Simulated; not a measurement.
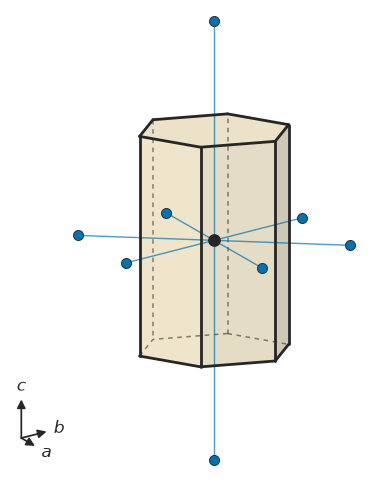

For Ba, the input geometry of an electronic-structure calculation (not necessarily at equilibrium); the starting structure was generated, so it need not be a known form of this composition: the Wigner–Seitz cell of the crystal's lattice, with lines to the lattice points that define its faces. The drawing is computed from the coordinates (standard cell, symmetry found to 0.002 Å).

a = 4.478 Å, b = 4.478 Å, c = 7.314 Å, α = 90.00°, β = 90.00°, γ = 120.00°; lattice centring P.

### What is the cell's combinatorial type?

A hexagonal prism: 8 faces (6 with 4 edges, 2 with 6 edges), 18 edges, 12 vertices. Its volume is that of the primitive cell, 127.0 Å³.

### Which lattice vectors do the faces bisect?

```csv
example,length (Å),faces,edges of each,area (Å²)
a + b,4.48,6,4,18.9
c,7.31,2,6,17.4
```

Run time: the calculation behind this (2 atoms in its input, 2 SCF iterations) took 2.2 min of wall time on 4 threads (processor not recorded). The program was a development build.
